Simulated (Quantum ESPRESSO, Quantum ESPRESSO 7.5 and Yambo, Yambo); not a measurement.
# BiSCl (1T monolayer (Janus)): G0W0 with and without spin-orbit coupling

Aim: spinor G0W0 for BiSCl (1T monolayer (Janus)) beside the scalar-relativistic result.

Calculated with Quantum ESPRESSO 7.5 and Yambo 5.3.0; PBE and many-body steps on it, plane waves.

## (1) The structure

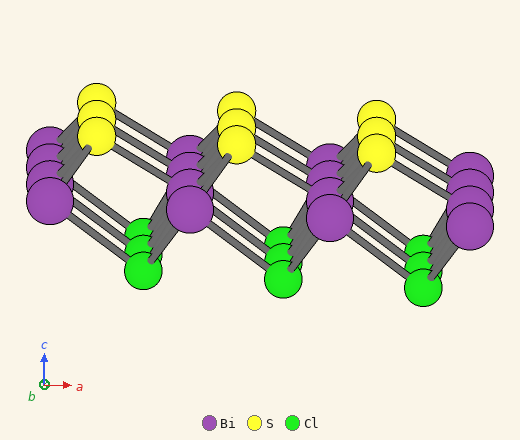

The cell as given, nearly edge on (bismuth purple, sulfur yellow, chlorine green). 3×3×1 cells are drawn. Some periodic images of atoms are drawn too.

The cell holds 3 atoms: 1 Bi, 1 S and 1 Cl. Its edges and angles: a = 4.067 Å, b = 4.067 Å, c = 15.000 Å, α = 90.0°, β = 90.0°, γ = 120.0°. Vacuum lies along c.

The structure was relaxed with PBE. The runs that relaxed it are not among those shown. Spin-orbit coupling is left out unless a step names it.

## (2) Empty states on the mesh, 6×6×1 mesh, 134 bands

This step: Quantum ESPRESSO 7.5; DFT, PBE, plane waves, norm-conserving pseudopotentials.

The sums over transitions need many empty states on a uniform mesh; this step solves for them.

pw.in

```
&control
  calculation = 'nscf'
  prefix = 'x'
  outdir = 'o'
  pseudo_dir = 'pseudo'
/
&system
  ibrav = 0
  nat = 3
  ntyp = 3
  ecutwfc = 76.0
  nbnd = 134
  force_symmorphic = .true.
/
&electrons
  conv_thr = 1e-9
  electron_maxstep = 80
  diago_full_acc = .true.
  diago_thr_init = 5e-6
/
ATOMIC_SPECIES
  Bi 208.98 Bi.upf
  S 32.06 S.upf
  Cl 35.45 Cl.upf
CELL_PARAMETERS angstrom
  4.0666786881 -0.0000000000 0.0000000000
  -2.0333393440 3.5218470529 0.0000000000
  0.0000000000 0.0000000000 15.0000000000
ATOMIC_POSITIONS crystal
  Bi 0.0000000000 0.0000000000 0.5075045682
  S 0.3333333333 0.6666666667 0.6025945724
  Cl 0.6666666667 0.3333333333 0.3899008594
K_POINTS automatic
  6 6 1 0 0 0
```

Run with:

```bash
$ OMP_NUM_THREADS=1 mpirun -n 4 pw.x -nk 4 -in pw.in > pw.out
```

The program printed:

```text
Program PWSCF v.7.5 starts

     This program is part of the open-source Quantum ESPRESSO suite
     for quantum simulation of materials; please cite
         "P. Giannozzi et al., J. Phys.:Condens. Matter 21 395502 (2009);
         "P. Giannozzi et al., J. Phys.:Condens. Matter 29 465901 (2017);
         "P. Giannozzi et al., J. Chem. Phys. 152 154105 (2020);
     in publications or presentations arising from this work. More details at

     Atomic positions and unit cell read from directory:
     o/x.save/

     Message from routine setup:
[...]
22.9790  23.3992  23.5201  23.7740  24.0659  24.3086  24.3998  24.8243
     [... 5 further rows ...]
    34.4234  34.4893  34.6862  35.0826  35.3434  35.5435  36.1112  36.3743
    36.6542  37.0115  37.0524  37.3782  37.8561  37.8849

          k = 0.0000-0.5774 0.0000 ( 16200 PWs)   bands (ev):

     [... further k-points ...]

     highest occupied, lowest unoccupied level (ev):    -1.9409   -0.1102

     XML data file, pseudopotentials, collected wavefunctions

=------------------------------------------------------------------------------=
   JOB DONE.
=------------------------------------------------------------------------------=
```

Wall time 30 s (4 MPI ranks of Intel Xeon 6975P-C (Granite Rapids), shared host); peak memory 1.1 GiB.

Numbers from this step:

- gap: 1.831 eV
- k of the valence top: 0, 0.1667, 0
- k of the conduction bottom: 0, 0, 0
- least direct gap: 2.094 eV
- k points computed: 7
- lowest point of the top converged band, above the valence top: 38.47 eV

On this mesh the gap is 1.831 eV.

The density comes from a self-consistent run that is not shown.

## (3) Conversion and set-up

This step: Yambo 5.3.0; conversion and set-up on PBE, plane waves, norm-conserving pseudopotentials.

The states are converted to the many-body program's format and the q mesh is built.

Run with:

```bash
$ (cd o/x.save; p2y > p2y.log; mv SAVE ../..); yambo > setup.log
```

The program printed:

```text
 Yambo, version 5.3.0

 [02] CORE Variables Setup
 =========================

  [02.01] Unit cells
  ==================

  Cell kind             :  HCP
  Atoms in the cell     :  Bi  S  Cl
  number of Bi atoms    :  1
  number of S  atoms    :  1
  number of Cl atoms    :  1

  List of atomic masses
  Mass of Bi    :  208.9800
  Mass of S     :  32.06000
  Mass of Cl    :  35.45000

  List of atomic coordinates    : [cc]
  Bi1       :   0.00000   0.00000  14.38567  order 1
  S1       : -0.32125E-09   4.4369       17.081      order 2
[...]
BZ  Q-points                                      :   36

 K/Q-points units:
 rlu = crystal or reduced units; cc = cartesian coordinates; iku = interal k-units

 Q [1]          [rlu]:  0.000000  0.000000  0.000000
 Q [2]          [rlu]:  0.93832E-17  0.16667       0.0000
 Q [3]          [rlu]:  0.18766E-16  0.33333       0.0000
 Q [4]          [rlu]: -0.28150E-16 -0.50000       0.0000
 Q [5]          [rlu]:  0.166667  0.166667  0.000000
 Q [6]          [rlu]:  0.166667  0.333333  0.000000
 Q [7]          [rlu]:  0.333333  0.333333  0.000000

  [03.01] X indexes
  =================

   [03.01.01] Sigma indexes
   ========================

 [06] Game Over & Game summary
```

## (4) Scalar-relativistic

Now the one-shot GW correction: screening in the RPA, then the self-energy of the levels asked for.

This step: G0W0 on PBE, plane waves, norm-conserving pseudopotentials.

gw1.in

```
HF_and_locXC
gw0
dyson
ppa
em1d
rim_cut
rim_w
RandQpts= 3000000
RandGvec= 100 RL
CUTGeo= "slab z"
RandGvecW= 9 RL
EXXRLvcs= 76 Ry
VXCRLvcs= 304 Ry
Chimod= "HARTREE"
% BndsRnXp
 1 | 134 |
%
NGsBlkXp= 8 Ry
% LongDrXp
 1 | 1 | 0 |
%
% GbndRnge
 1 | 134 |
%
DysSolver= "n"
ExtendOut
PPAPntXp= 27.21138 eV
% QPkrange
 2 | 2 | 17 | 20 |
 1 | 1 | 17 | 20 |
%
```

Run with:

```bash
$ OMP_NUM_THREADS=1 mpirun -n 4 yambo -F gw1.in -J gw1 -C gw1 > gw1.log
```

The program printed:

```text
 Yambo, version 5.3.0

 [02] CORE Variables Setup
 =========================

  [... cell, symmetries and grids as in the set-up ...]

  [02.05] Energies & Occupations
  ==============================

  [X] === General ===
  [X] Electronic Temperature                        :  0.000000  0.000000 [eV K]
  [X] Bosonic    Temperature                        :  0.000000  0.000000 [eV K]
  [X] Finite Temperature mode                       : no
  [X] El. density                                   :  0.16757E+24 [cm-3]
  [X] Fermi Level                                   : -1.940938 [eV]

  [X] === Gaps and Widths ===
  [X] Conduction Band Min                           :  1.830716 [eV]
  [X] Valence Band Max                              :  0.000000 [eV]
  [X] Filled Bands                                  :  18
  [X] Empty Bands                                   :   19  134
  [X] Direct Gap                                    :  2.094106 [eV]
  [X] Direct Gap localized at k                     :  1
  [X] Indirect Gap                                  :  1.830716 [eV]
  [X] Indirect Gap between kpts                     :  2  1
  [X] Last valence band width                       :  0.666912 [eV]
  [X] 1st conduction band width                     :  2.079830 [eV]

 [03] Transferred momenta grid and indexing
 ==========================================

 IBZ Q-points                                      :   7
 BZ  Q-points                                      :   36

 K/Q-points units:
 rlu = crystal or reduced units; cc = cartesian coordinates; iku = interal k-units

 Q [1]          [rlu]:  0.000000  0.000000  0.000000
 Q [2]          [rlu]:  0.93832E-17  0.16667       0.0000
 Q [3]          [rlu]:  0.18766E-16  0.33333       0.0000
 Q [4]          [rlu]: -0.28150E-16 -0.50000       0.0000
 Q [5]          [rlu]:  0.166667  0.166667  0.000000
 Q [6]          [rlu]:  0.166667  0.333333  0.000000
 Q [7]          [rlu]:  0.333333  0.333333  0.000000

 [04] Coloumb potential Random Integration (RIM)
 ===============================================

 Performing RIM of v_slab

  [04.01] RIM initialization
  ==========================

  * Diagonal components only detected *

  8 x (sBL volume)        :  0.038021 [a.u.]
  sBZ random points       :  3000000
  Points outside the sBZ  :  24001124
  RL volume               :  0.171097 [a.u.]
  Integrated volume       :  0.171089 [a.u.]

  [04.02] RIM integrals
  =====================

  Gamma point sphere radius             :  0.036946 [a.u.]
  Points outside the sphere             :  2398760
  [Int_sBZ(q=0) 1/q^2]*(Vol_sBZ)^(-1/3) =:  7.452691
                                 should be <:  7.795600

  Summary of Coulomb integrals for non-metallic bands |Q|[au] RIM/Bare

  Q [1] 0.100000E-4 0.956013 * Q [2] 0.157347 0.981179
  Q [5] 0.272533 1.019390 * Q [3] 0.314695 1.020195
  Q [6] 0.416302 1.016515 * Q [4] 0.472042 1.014282
  Q [7] 0.545067 1.010991
  Non-periodic chartesian directions : none
  Optical renormalization            :  28.34589 [au]
  Polarizability dimension           : length

 [05] Coloumb potential CutOffslab
 =================================

 Cut directionsZ
 Slab Cutoff:Z
 Symmetry test passed : yes

 [06] Dipoles
 ============

  [06.01] Setup: observables and procedures
  =========================================

  [WARNING] [x,Vnl] slows the Dipoles computation. To neglect it rename the ns.kb_pp file

 [07] Dynamic Dielectric Matrix (PPA)
 ====================================

 [WR./gw1//ndb.pp]---------------------------------------------------------------
  Brillouin Zone Q/K grids (IBZ/BZ)                :    7   36    7   36
  RL vectors                                       :  19379 [WF]
  Coulomb cutoff potential                         : slab z
  Electronic Temperature                           :  0.000000 [K]
  Bosonic    Temperature                           :  0.000000 [K]
  PPA    diel. fun.  energies                      : Perdew, Burke & Ernzerhof(X)+Perdew, Burke & Ernzerhof(C)
[...]
X Time ordering                                  : R
  X Hxc Kernel                                     : HARTREE
  X Drude frequency                                :  0.000000  0.000000
  X poles                                          :  100.0000 [o/o]
  RL vectors in the sum                            :  19379
  [r,Vnl] included                                 : yes
  Field direction                                  :  0.707107E-5  0.707107E-5   0.00000
  BZ energy Double Grid                            : no
  BZ energy DbGd points                            : 0
  BZ Q point size factor                           : -1.000000
  X Optical Averaged directions                    : none

 [08] Local Exchange-Correlation + Non-Local Fock
 ================================================

 [VXC] Plane waves :  129805
 [EXS] Plane waves :  16279

 QP @ state[ 1 ] K range:  1  2
 QP @ state[ 1 ] b range:  17  20

 [xc] Functional : Perdew, Burke & Ernzerhof(X)+Perdew, Burke & Ernzerhof(C)
 [xc] LIBXC used to calculate xc functional
  PP Number of Atomic Species                      :  3
  NLCC RL compoments                               :  129805
  PP Number of Atomic Species                      :  3
  NLCC RL compoments                               :  129805

 [xc] E_xc :  -22.12456 [Ha]
      E_xc :  -44.24912 [Ry]

  Local XC kind (lXC) : Perdew, Burke & Ernzerhof(X)+Perdew, Burke & Ernzerhof(C)
  Non-Local XC kind (nlXC) : Hartree-Fock

  Corrections @ K [1] :  [eV]
 <17|nlXC|17> = -15.93216  0.43341E-17 <17|lXC|17> = -13.13947  0.000000
 <18|nlXC|18> = -14.83269  0.11342E-16 <18|lXC|18> = -12.36506  0.000000
 <19|nlXC|19> = -7.470548  0.39644E-18 <19|lXC|19> = -10.91569  0.000000
 <20|nlXC|20> = -8.387569  0.60082E-17 <20|lXC|20> = -12.23710  0.75527E-15

  Corrections @ K [2] :  [eV]
 <17|nlXC|17> = -16.41266  0.88511E-18 <17|lXC|17> = -13.34681  0.000000
 <18|nlXC|18> = -15.57205 -0.19686E-16 <18|lXC|18> = -13.21554 -0.37763E-15
 <19|nlXC|19> = -7.840013 -0.10578E-17 <19|lXC|19> = -11.43676 -0.75527E-15
 <20|nlXC|20> = -8.111754  0.54525E-19 <20|lXC|20> = -11.91445  0.23602E-16

 [09] Dyson equation: Newton solver
 ==================================

  [09.01] RIM-W interpolation
  ===========================

  [WARNING] RIM-W works only for 2D semiconductors with slab cutoff
  Found compatible q grid: 2D
  q_min[ 1 ]:  0.16667      0.29923E-11   0.0000     [rlu]
   0.166667  0.083333  0.000000 [iku]
  q_min[ 2 ]:  0.93832E-17  0.16667       0.0000     [rlu]
   0.93832E-17  0.16667       0.0000     [iku]
  G-vectors :   9
  G-vectors loaded:   61
  Number of interpolated frequencies:  2

  Evaluating coefficients q = 0
  Evaluating coefficients q = 0

  [09.02] RIM-W integrals
  =======================

  8 x (sBL volume)        :  0.038021 [a.u.]
  sBZ random points       :  3000000
  Points outside the sBZ  :  24001124
  RL volume               :  0.171097 [a.u.]
  Integrated volume       :  0.171089 [a.u.]

  [09.03] RIM integrals
  =====================

  Comparison between head Wc = W - v averages: < Wc > [au] RIM-W/RIM

   < -Wc [Q = 1] > 0.251757E-1 0.228828E-4 * < -Wc [Q = 2] > 0.004944 0.004789
   < -Wc [Q = 3] > 0.968433E-3 0.952397E-3 * < -Wc [Q = 4] > 0.335968E-3 0.332856E-3
   < -Wc [Q = 5] > 0.001393 0.001365 * < -Wc [Q = 6] > 0.467957E-3 0.462801E-3
   < -Wc [Q = 7] > 0.222415E-3 0.220553E-3

  Comparison between head Wc = W - v averages: < Wc > [au] RIM-W/RIM

   < -Wc [G = 1,G`=0] > 0.251757E-1 0.228828E-4 * < -Wc [G = 2,G`=0] >-0.001564 0.000000
   < -Wc [G = 3,G`=0] >-0.001564 0.000000 * < -Wc [G = 4,G`=0] > 0.228891E-5  0.00000
   < -Wc [G = 5,G`=0] > 0.225757E-5  0.00000 * < -Wc [G = 6,G`=0] > 0.109010E-3  0.00000
   < -Wc [G = 7,G`=0] > 0.109047E-3  0.00000 * < -Wc [G = 8,G`=0] >-0.183478E-4  0.00000
   < -Wc [G = 9,G`=0] >-0.183499E-4  0.00000

 [10] G0W0 (W PPA)
 =================

 [  GW  ] Bands range     :    1  134
 [GW/PPA] G damping       :  0.100000 [eV]

 QP @ state[ 1 ] K range:  1  2
 QP @ state[ 1 ] b range:  17  20

  Sc/G bands                                       :    1  134
  Sc/G damping                                     :  0.100000 ev
  Sc bands terminator                              : no
  Sx RL components                                 :  16279

  QP @ state[ 1 ] K range                          :  1  2
  QP @ state[ 1 ] b range                          :  17  20
  GF energies kind                                 : Perdew, Burke & Ernzerhof(X)+Perdew, Burke & Ernzerhof(C)
  GF WF`s kind                                     : Perdew, Burke & Ernzerhof(X)+Perdew, Burke & Ernzerhof(C)
  Xs energies kind                                 : Perdew, Burke & Ernzerhof(X)+Perdew, Burke & Ernzerhof(C)
  Xs WF`s kind                                     : Perdew, Burke & Ernzerhof(X)+Perdew, Burke & Ernzerhof(C)

 [14] Game Over & Game summary
```

Numbers from this step:

```
G0W0 gap on the points computed              : 3.224 eV
starting gap on the mesh                     : 1.831 eV
k of the valence top                         : 0, 0.1667, 0
k of the conduction bottom                   : 0, 0, 0
least direct G0W0 gap on the computed points : 3.546 eV
Z at the valence top                         : 0.7626
Z at the conduction bottom                   : 0.7990
```

The gap on the mesh goes from 1.83 eV to 3.22 eV, a correction of +1.39 eV.

## (5) Empty states on the mesh, 6×6×1 mesh, 268 bands

This step: Quantum ESPRESSO 7.5; DFT, PBE with spin-orbit coupling, plane waves, norm-conserving pseudopotentials.

pw.in: that of step 2 with these lines changed.

```diff
@@ -11,4 +11,6 @@
   ecutwfc = 76.0
-  nbnd = 134
+  nbnd = 268
   force_symmorphic = .true.
+  noncolin = .true.
+  lspinorb = .true.
 /
```

Run with:

```bash
$ OMP_NUM_THREADS=1 mpirun -n 4 pw.x -nk 4 -in pw.in > pw.out
```

The program printed:

```text
[banner, memory and clock lines left out]
Program PWSCF v.7.5 starts

     Atomic positions and unit cell read from directory:
     o/x.save/

     Message from routine setup:
     using ibrav=0 with symmetry is DISCOURAGED, use correct ibrav instead

     G-vector sticks info

     bravais-lattice index     =            0
     lattice parameter (alat)  =       7.6849  a.u.
     unit-cell volume          =    1449.7670 (a.u.)^3
     number of atoms/cell      =            3
     number of atomic types    =            3
     number of electrons       =        36.00
[...]
38.0412  38.0412  38.4054  38.4430

          k = 0.0000 0.3849 0.0000 ( 16194 PWs)   bands (ev):

  -154.0555-154.0555-110.6447-110.6447 -86.0165 -86.0165 -86.0096 -86.0096
[...]
12.0227  12.0421  12.5965  12.6277  13.1247  13.1280  13.5678  13.5768
     [... 22 further rows ...]
    36.5902  36.6016  36.9945  36.9946  37.0359  37.0424  37.3375  37.3504
    37.8145  37.8155  37.8555  37.8745

          k = 0.0000-0.5774 0.0000 ( 16200 PWs)   bands (ev):

     [... further k-points ...]

     highest occupied, lowest unoccupied level (ev):    -1.9683   -0.6692

     XML data file, pseudopotentials, collected wavefunctions
```

The job ended after 2.6 min (4 MPI ranks; peak memory 3.3 GiB; 10 min of CPU time).

This step gave:

| Quantity | Value |
| --- | --- |
| gap | 1.299 eV |
| k of the valence top | 0, 0.1667, 0 |
| k of the conduction bottom | 0, 0, 0 |
| least direct gap | 1.575 eV |
| k points computed | 7 |
| lowest point of the top converged band, above the valence top | 38.33 eV |

On this mesh the gap is 1.299 eV.

The density comes from a self-consistent run that is not shown, made with spin-orbit coupling and fully relativistic files.

(Continued in part 2 of 2.)

[Paths, hosts, dates, memory and timing lines, banners, echoed tables and standing remarks are left out of the program output.]

[Logs are printed without paths, hosts, clocks, repeated set-up lines and the standing remarks that a program may print on its own settings, such as how far it seeks lower states.]

[Runs of the session that timed out or met a known fault of the program may be left out.]

[Hosts, paths, dates, database ids (printed as entryN), source tags and the programs' standing remarks are cut or masked in the printed files.]
